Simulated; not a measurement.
# States layer by layer in Cs/Al(110)

The density of states of Cs/Al(110), projected onto the atoms of each layer (PBEsol, 4 × 5 k-points in the plane). Symbols along the top name the layers, the dashed line is the Fermi level. The brightest or darkest 1 % of values share one colour.

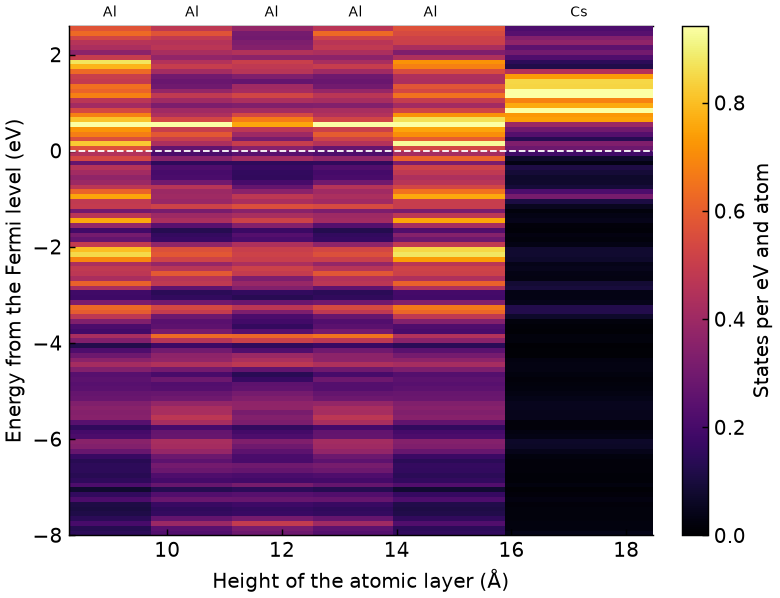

Within 1 eV of the Fermi level the Al layer at 14.6 Å has the most states, 0.61 per eV and atom, and the Cs layer at 17.2 Å (one atom a cell, where full layers have four) the fewest, 0.32. There is one Cs atom to 46.4 Å² of surface. Cs sits on the upper face alone. The lower face is bare. Only some of the empty bands were computed, so the map stops below the last of them and may lack states near its top.

Run time: 2.8 min on 4 threads of Arm Neoverse V1, shared host (relaxation of atoms and DOS, PBEsol, CsAl20, 21 atoms, k-mesh 4×5×1, cutoff 420 eV).
